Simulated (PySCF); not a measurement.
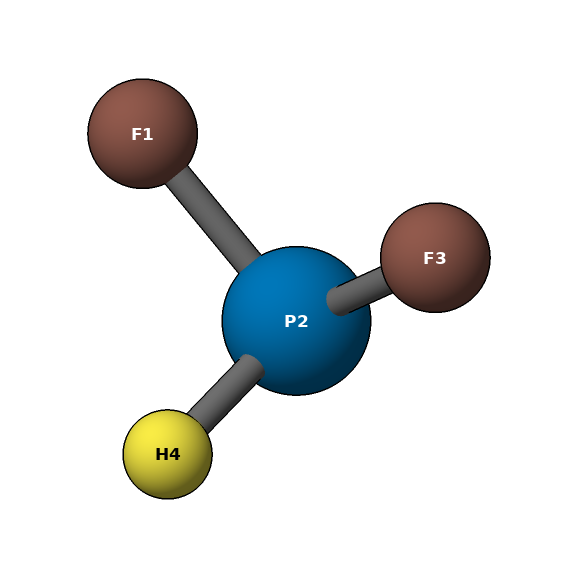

The questions are on IAO charges. Computed geometry: PBE0-D3(BJ)/def2-SVP optimisation. No frequency run is at hand to confirm it as a minimum. Level of theory: PBE0/pcSseg-1 in chloroform (IEF-PCM) (PySCF 2.14.0).

List the IAO charges.

```tsv
atom	value (e)
F1	−0.49
P2	1.01
F3	−0.49
H4	−0.04
```

The PBE0/pcSseg-1 NMR shielding run behind this (4 atoms in its input) took 1.9 s of wall time on one thread (processor not recorded).
